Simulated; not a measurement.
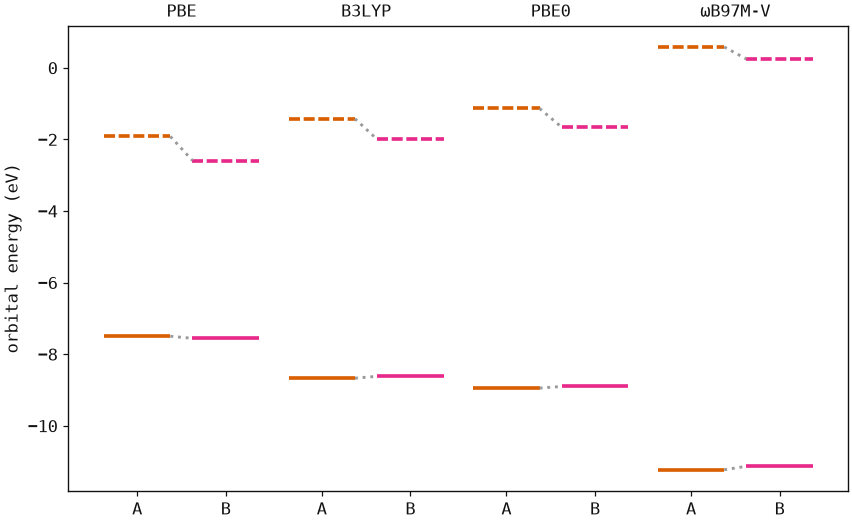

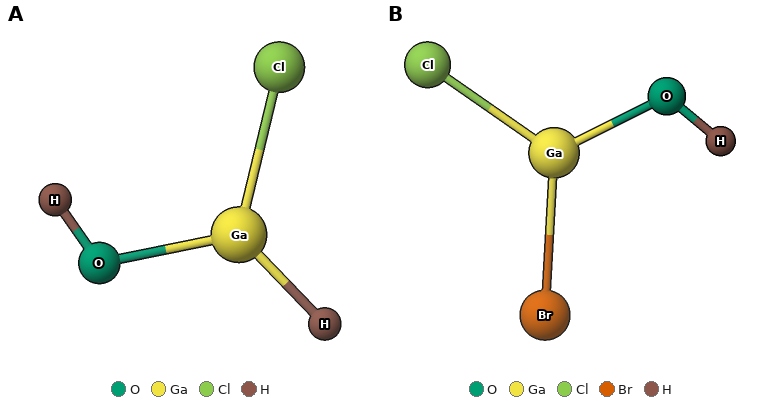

One change: A, GaH₂OCl (SMILES [OH][GaH][Cl]), becomes B, GaHOBrCl (SMILES [OH][Ga]([Cl])[Br]). H on Ga is replaced by Br. HOMO (solid) and LUMO (dashed) computed in def2-TZVPP at PBE0-D4/def2-TZVP geometries, both minima by their frequencies, gas phase. Empty levels above zero depend strongly on the basis.

Q: What does the change do to HOMO and LUMO?

A: PBE: the HOMO falls by 0.06 eV, the LUMO falls by 0.67 eV, and the separation goes from 5.58 to 4.97 eV. B3LYP: the HOMO rises by 0.05 eV, the LUMO falls by 0.58 eV, and the separation goes from 7.25 to 6.62 eV. PBE0: the HOMO rises by 0.04 eV, the LUMO falls by 0.53 eV, and the separation goes from 7.81 to 7.24 eV. ωB97M-V: the HOMO rises by 0.10 eV, the LUMO falls by 0.34 eV, and the separation goes from 11.81 to 11.38 eV.

Q: Do the functionals agree on the effect?

A: They agree on the larger shifts, and differ in sign only where the shift is under 0.1 eV; the HOMO shift lies between −0.06 and 0.10 eV and the LUMO shift between −0.67 and −0.34 eV, while the separations themselves differ by up to 6.4 eV between functionals.
